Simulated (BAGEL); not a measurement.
# PBE0/def2-SVP (density fitting with qzvpp-jkfit) run of CH4AlFO (SMILES [CH3][Al]([OH])[F])

What is the energy change on altering one bond length of CH4AlFO at PBE0/def2-SVP (density fitting with qzvpp-jkfit)? 

The calculation is run with BAGEL 1.2.2.

2 further runs of the same task are left out: 1 that didn't finish, 1 set aside as unsound or not needed.

## 1. The molecule

CH4AlFO: 8 atoms, total charge 0, spin state singlet. As SMILES, `[CH3][Al]([OH])[F]`. Geometry: relaxed at PBE0-D4/def2-TZVP. This is one conformer, not always the lowest.

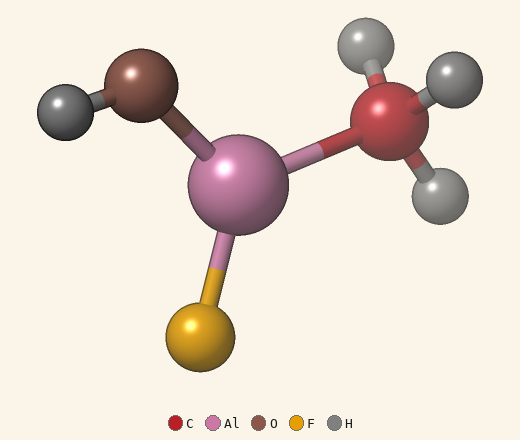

The structure, seen from a chosen angle (carbon red, aluminium pink, oxygen brown, fluorine amber, hydrogen grey).

## 2. The energy at PBE0/def2-SVP (density fitting with qzvpp-jkfit)

input.json

```json
{ "bagel": [

{
  "title": "molecule",
  "basis": "svp",
  "df_basis": "qzvpp-jkfit",
  "angstrom": true,
  "geometry": [
    { "atom": "C", "xyz": [   -0.540500,    1.137000,   -0.105400 ] },
    { "atom": "Al", "xyz": [    0.133600,   -0.668900,   -0.198600 ] },
    { "atom": "O", "xyz": [    1.255200,   -1.228300,    0.933600 ] },
    { "atom": "F", "xyz": [   -0.366000,   -1.708800,   -1.383300 ] },
    { "atom": "H", "xyz": [    0.272900,    1.859000,   -0.220000 ] },
    { "atom": "H", "xyz": [   -0.998800,    1.329500,    0.868500 ] },
    { "atom": "H", "xyz": [   -1.283600,    1.335300,   -0.879800 ] },
    { "atom": "H", "xyz": [    1.619500,   -2.111800,    0.929100 ] }
  ]
},
{ "title": "ks", "xc_func": "pbe0" },
{ "title": "print", "file": "orbitals.molden", "orbitals": true }

]}
```

Started as:

```bash
$ BAGEL_NUM_THREADS=1 BAGEL input.json > input.out
```

What it wrote:

```text
* using 1 threads per process

  ===============================================================
  ===============================================================

  *** Geometry ***

  { "atom" : "C", "xyz" : [     -1.021397,      2.148619,     -0.199177 ] },
  { "atom" : "Al", "xyz" : [      0.252467,     -1.264038,     -0.375300 ] },
  { "atom" : "O", "xyz" : [      2.371984,     -2.321151,      1.764248 ] },
  { "atom" : "F", "xyz" : [     -0.691640,     -3.229164,     -2.614058 ] },
  { "atom" : "H", "xyz" : [      0.515706,      3.513001,     -0.415740 ] },
  { "atom" : "H", "xyz" : [     -1.887458,      2.512391,      1.641227 ] },
  { "atom" : "H", "xyz" : [     -2.425652,      2.523351,     -1.662581 ] },
  { "atom" : "H", "xyz" : [      3.060411,     -3.990724,      1.755745 ] },

  Number of auxiliary basis functions:      429

  Since a DF basis is specified, we compute 2- and 3-index integrals:
    o Being stored without compression. Storage requirement is 0.022 GB

  Number of basis functions:       80
  Number of electrons      :       40

    * METHOD: MOLECULE                             0.14

  *** Kohn-Sham DFT ***

    * Removing 13736 points whose weight is below 1.00e-10
    * Grid points: 105512

  === Nuclear Repulsion ===
   157.1934883848

       - DIIS with orbital gradients will be used.

  === KS iteration (pbe0 / svp) ===
      0       -426.52262859          0.11254335           0.26
      1       -292.83528310          0.22405683           0.25
      2       -383.28214300          0.13895919           0.25
      3       -418.59353086          0.16929614           0.26
      4       -457.01952819          0.03529149           0.26
      5       -456.90606558          0.03946003           0.24
      6       -457.39961949          0.01974560           0.25
      7       -457.44691051          0.01608113           0.25
      8       -457.52868804          0.00969814           0.25
      9       -457.56414740          0.00063390           0.26
     10       -457.56428908          0.00014857           0.25
     11       -457.56429658          0.00003517           0.25
     12       -457.56429707          0.00000804           0.25
     13       -457.56429710          0.00000278           0.25
     14       -457.56429710          0.00000079           0.25
     15       -457.56429710          0.00000034           0.24
     16       -457.56429710          0.00000004           0.25
     17       -457.56429710          0.00000001           0.25
     18       -457.56429710          0.00000001           0.25
    * SCF iteration converged.

    * Permanent dipole moment:
           (   -0.120185,    -0.088747,    -0.196625) a.u.

    * METHOD: KS                                   5.22

    * METHOD: PRINT                                0.01

  ===============================================================
```

It took 5.7 s on 1 thread of Arm Neoverse V2, shared host; peak memory 0.4 GiB.

## 3. The distorted shape at the same level

input.json

```json
{ "bagel" : [

{
  "title" : "molecule",
  "basis" : "svp",
  "df_basis" : "qzvpp-jkfit",
  "angstrom" : true,
  "geometry" : [
    { "atom" : "C", "xyz" : [   -0.708757,    1.220919,   -0.275247 ] },
    { "atom" : "Al", "xyz" : [   -0.034657,   -0.584981,   -0.368447 ] },
    { "atom" : "O", "xyz" : [    1.255200,   -1.228300,    0.933600 ] },
    { "atom" : "F", "xyz" : [   -0.534257,   -1.624881,   -1.553147 ] },
    { "atom" : "H", "xyz" : [    0.104643,    1.942919,   -0.389847 ] },
    { "atom" : "H", "xyz" : [   -1.167057,    1.413419,    0.698653 ] },
    { "atom" : "H", "xyz" : [   -1.451857,    1.419219,   -1.049647 ] },
    { "atom" : "H", "xyz" : [    1.619500,   -2.111800,    0.929100 ] }
  ]
},
{
  "title" : "ks",
  "xc_func" : "pbe0"
},
{
  "title" : "print",
  "file" : "orbitals.molden",
  "orbitals" : true
}

]}
```

Started as:

```bash
$ BAGEL_NUM_THREADS=1 BAGEL input.json > input.out
```

What it wrote:

```text
* using 1 threads per process

  ===============================================================
  ===============================================================

  *** Geometry ***

  { "atom" : "C", "xyz" : [     -1.339357,      2.307203,     -0.520141 ] },
  { "atom" : "Al", "xyz" : [     -0.065492,     -1.105454,     -0.696264 ] },
  { "atom" : "O", "xyz" : [      2.371984,     -2.321151,      1.764248 ] },
  { "atom" : "F", "xyz" : [     -1.009599,     -3.070580,     -2.935022 ] },
  { "atom" : "H", "xyz" : [      0.197747,      3.671585,     -0.736704 ] },
  { "atom" : "H", "xyz" : [     -2.205418,      2.670975,      1.320263 ] },
  { "atom" : "H", "xyz" : [     -2.743612,      2.681935,     -1.983545 ] },
  { "atom" : "H", "xyz" : [      3.060411,     -3.990724,      1.755745 ] },

  Number of auxiliary basis functions:      429

  Since a DF basis is specified, we compute 2- and 3-index integrals:
    o Being stored without compression. Storage requirement is 0.022 GB

  Number of basis functions:       80
  Number of electrons      :       40

    * METHOD: MOLECULE                             0.14

  *** Kohn-Sham DFT ***

    * Removing 13408 points whose weight is below 1.00e-10
    * Grid points: 105840

  === Nuclear Repulsion ===
   150.8494656277

       - DIIS with orbital gradients will be used.

  === KS iteration (pbe0 / svp) ===
      0       -427.51805237          0.10931457           0.27
      1       -298.42663477          0.30462438           0.26
      2       -384.19418700          0.13588493           0.26
      3       -369.73396204          0.17525331           0.26
      4       -456.61169690          0.04782912           0.25
      5       -441.18812672          0.10774689           0.25
      6       -454.35856646          0.07232377           0.25
      7       -448.69157328          0.11048198           0.26
      8       -448.76583810          0.10854151           0.26
      9       -457.49806180          0.00959032           0.26
     10       -457.53464347          0.00446236           0.26
     11       -457.54207736          0.00046763           0.26
     12       -457.54213338          0.00023578           0.26
     13       -457.54215195          0.00010949           0.25
     14       -457.54215730          0.00001793           0.25
     15       -457.54215741          0.00000751           0.25
     16       -457.54215743          0.00000139           0.25
     17       -457.54215743          0.00000025           0.26
     18       -457.54215743          0.00000025           0.26
     19       -457.54215743          0.00000005           0.26
     20       -457.54215743          0.00000002           0.27
     21       -457.54215743          0.00000001           0.26
    * SCF iteration converged.

    * Permanent dipole moment:
           (    0.141634,    -0.304905,     0.022411) a.u.

    * METHOD: KS                                   6.07

    * METHOD: PRINT                                0.01

  ===============================================================
```

Run time: 6.6 s. Hardware: 1 thread of Arm Neoverse V2, shared host; peak memory 0.4 GiB.

## 4. Summary of results

Level: PBE0/def2-SVP (density fitting with qzvpp-jkfit).

| quantity | value |
| --- | --- |
| first shape: total energy | -457.56430 Eh |
| first shape: dipole moment | 0.63 D |
| first shape: HOMO energy | -8.83 eV |
| first shape: LUMO energy | 0.01 eV |
| first shape: HOMO–LUMO gap | 8.84 eV |
| distorted shape: total energy | -457.54216 Eh |
| distorted shape: dipole moment | 0.86 D |
| distorted shape: HOMO energy | -8.03 eV |
| distorted shape: LUMO energy | -0.37 eV |
| distorted shape: HOMO–LUMO gap | 7.65 eV |
| energy change with the Al2–O3 bond stretched from 1.689 to 1.942 Å | 0.602 eV |

With the Al2–O3 bond stretched from 1.689 to 1.942 Å the energy rises by 0.60 eV (58.1 kJ/mol). The first shape isn't relaxed at this level, so the change isn't measured from a minimum.
